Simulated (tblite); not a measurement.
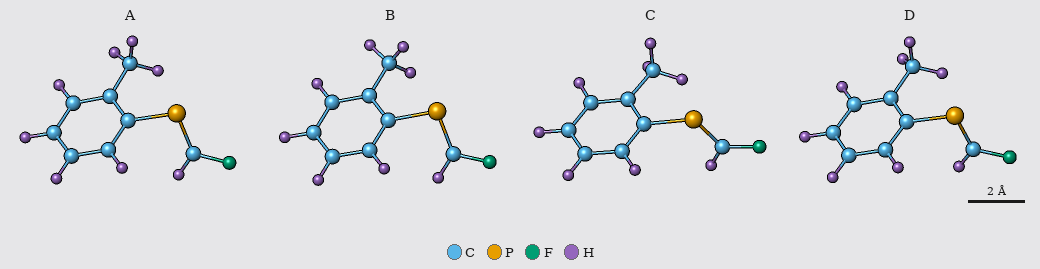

4 geometries from one relaxation of C$_{8}$H$_{8}$FP, in shuffled order. The picture is a ball-and-stick view, seen at a tilt.

Theory: GFN2-xTB geometry optimisation, gas phase (tblite). 

Put them in the order of the run, from the start to the converged end.

C, D, A, B. They are steps 0, 79, 94, 145, at +50.5 kJ/mol, +4.58 kJ/mol, +2.36 kJ/mol relative to the last. After 145 geometry steps the energy has fallen by 50.5 kJ/mol. The atom that moves furthest after the best rigid fit is an H atom (1.11 Å). Largest moves by element: H 1.11 Å, F 0.75 Å, C 0.56 Å, P 0.38 Å. Some distances before and after: C–H 1.121 → 1.090 Å, C–H 1.100 → 1.081 Å, C–C 1.366 → 1.384 Å, C–P 1.847 → 1.831 Å. Among the angles between lasting bonds that change: C–P–C 114.6° → 97.7°, P–C–H 120.0° → 127.6°, F–C–H 117.9° → 111.6°. Groups turn about C–C by about 45°, C–P by about 35°.

Run time: the GFN2-xTB geometry optimisation behind this (18 atoms in its input) took 0.92 s (wall time) on one thread of Arm Neoverse V2, with a peak memory of 0.18 GiB. The host was shared with other jobs, which can slow a run.
